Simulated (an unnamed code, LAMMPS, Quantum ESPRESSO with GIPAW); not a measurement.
# What 137Ba and 29Si NMR sees in a model silicate glass

The model is a silicate glass of 30 atoms, Si5Ba3Li6O16, relaxed by DFT.

```
Si Ba Li O
1.0
     7.26777    0.25067    0.37732
     0.25067    7.26005    0.26596
     0.37732    0.26596    7.15400
Si Ba Li O
5 3 6 16
Direct
  0.19784 0.35188 0.31716
  0.04716 0.72512 0.32432
  0.01593 0.81607 0.89409
  0.72747 0.02158 0.44610
  0.48175 0.43871 0.95552
  0.63387 0.45546 0.41355
  0.93615 0.24970 0.97779
  0.43291 0.93746 0.13051
  0.73533 0.67184 0.83809
  0.35776 0.81180 0.65002
  0.08366 0.03857 0.52511
  0.35486 0.14485 0.68995
  0.66914 0.06777 0.77112
  0.21504 0.54446 0.65388
  0.15821 0.96351 0.78066
  0.28762 0.33640 0.51428
  0.44582 0.58878 0.77924
  0.09439 0.80071 0.10645
  0.21758 0.76256 0.43883
  0.00923 0.50104 0.33203
  0.01014 0.61356 0.81461
  0.66994 0.49554 0.03661
  0.80238 0.90455 0.91972
  0.48457 0.22845 0.88841
  0.68060 0.13347 0.25187
  0.54061 0.96668 0.57720
  0.14637 0.15634 0.25457
  0.83552 0.15347 0.56743
  0.84530 0.81714 0.40881
  0.33150 0.45804 0.14783
```

Atoms are numbered through the whole cell, in this order.

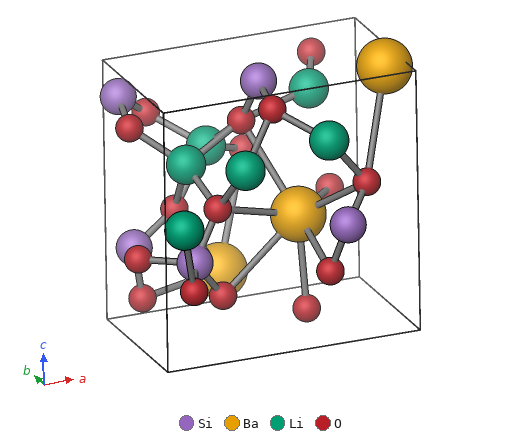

The relaxed model (silicon purple, barium orange, lithium teal, oxygen red).

```csv
atom,surroundings,further,mean bond (Å),bridge angle (°)
Si1,Q2,next 2 Si,1.639,132
Si2,Q3,next 3 Si,1.637,134
Si3,Q1,next 1 Si,1.647,143
Si4,Q1,next 1 Si,1.641,143
Si5,Q1,next 1 Si,1.645,147
Ba6,Ba[8],-,2.856,-
Ba7,Ba[8],-,2.888,-
Ba8,Ba[7],-,2.833,-
```

**Question.** What NMR parameters does DFT with PBEsol give for these sites (GIPAW shieldings, PAW field gradients)?

σ_iso holds no macroscopic shape term. C_Q is for 137Ba.

```csv
atom,σ_iso (ppm),span (ppm),C_Q (MHz),η_Q
Si1,396.7,108.6,-,-
Si2,406.7,73.6,-,-
Si3,393.8,88.7,-,-
Si4,389.7,64.9,-,-
Si5,397.0,74.9,-,-
Ba6,5066,211,48.5,0.90
Ba7,4961,413,-65.5,0.66
Ba8,5090,261,-105.6,0.25
```

The mean 29Si shift (read from the shieldings) falls with the number of bridging anions, by 3 to 10 ppm per bridge from Q1 to Q3, the order on which Qn assignments rest, though with so few atoms angles weigh in as well. The shares of structural units belong to this one small cell, cooled at 20 K/ps, and are not those of a real glass; strain and the lack of motion tend to raise C_Q of tetrahedral and modifier sites. Spin-orbit coupling is missing, which matters for the heavy atoms and their light neighbours. The k mesh (2×2×2, shifted) is coarse and was not converged for this cell.

Figure made from data computed with the unnamed code and Quantum ESPRESSO with GIPAW.

Wall times in the study that this comes from, which may hold more runs than are used here (PBEsol, Ba3Li6Si5O16, 30 atoms, k-mesh 2×2×2), on shared hosts:

| program | run | cutoff | hardware | wall time |
| --- | --- | --- | --- | --- |
| unnamed code | SCF and fields at the nuclei | 420 eV | 4 threads of Arm Neoverse V1 | 12 s |

Each time is that of one step. Some steps read the files of earlier runs, which need not all be listed here.

[Logs are printed without paths, hosts, clocks, repeated set-up lines and the standing remarks that a program may print on its own settings, such as how far it seeks lower states.]

[Hosts, paths, dates, database ids (printed as entryN), source tags and the programs' standing remarks are cut or masked in the printed files.]

[Where a shifted k mesh is named, it is that of the shielding runs; field gradients and relaxations by the unnamed code can have run on the unshifted mesh.]

[This study's Quantum ESPRESSO runs used a patched development version (8.0dev).]
